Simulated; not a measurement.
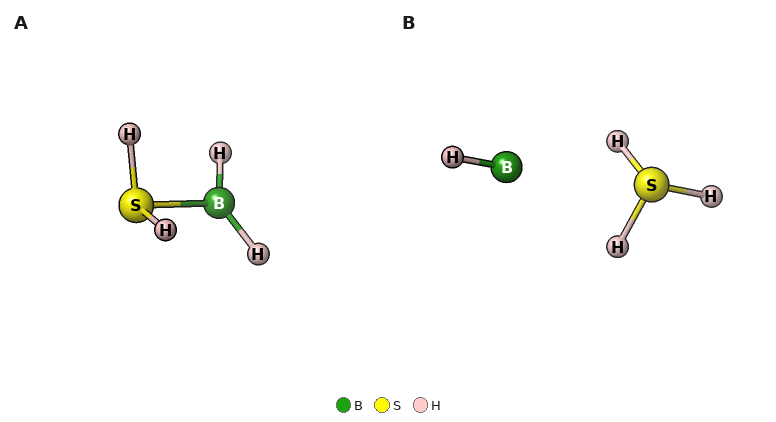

2 stationary structures of one formula. The species has charge +1 and is a spin singlet. Geometries: PBE0-D4/def2-TZVP. Electronic energies: RHF-CCSD(T) (frozen core)/def2-TZVPP, without zero-point energy. No frequency run is at hand to confirm each as a minimum.

Which structure is the most stable?

A is lowest (Cs); B lies 84.6 kcal/mol above it (Cs).

Give E(B) − E(A) in kcal/mol at these levels too: ωB97M-V/def2-TZVPP; B3LYP-D4/def2-TZVPP; PBE-D4/def2-TZVPP; r2SCAN-D4/def2-TZVPP; PBE0-D4/def2-TZVPP; RHF-CCSD(T) (frozen core)/def2-TZVPP; PBE0-D4/def2-TZVP.

```csv
level,E(B) − E(A) (kcal/mol)
ωB97M-V/def2-TZVPP,+87.8
B3LYP-D4/def2-TZVPP,+87.8
PBE-D4/def2-TZVPP,+89.3
r2SCAN-D4/def2-TZVPP,+93.2
PBE0-D4/def2-TZVPP,+90.9
RHF-CCSD(T) (frozen core)/def2-TZVPP,+84.6
PBE0-D4/def2-TZVP,+91.0
```

Cost: 14 timed runs behind this (inputs of 6 atoms) took 0.65 to 10 s of wall time each (median 1.3 s), on 2 threads of Arm Neoverse V2. The hosts were shared, so the times are rough. The program was a development build.
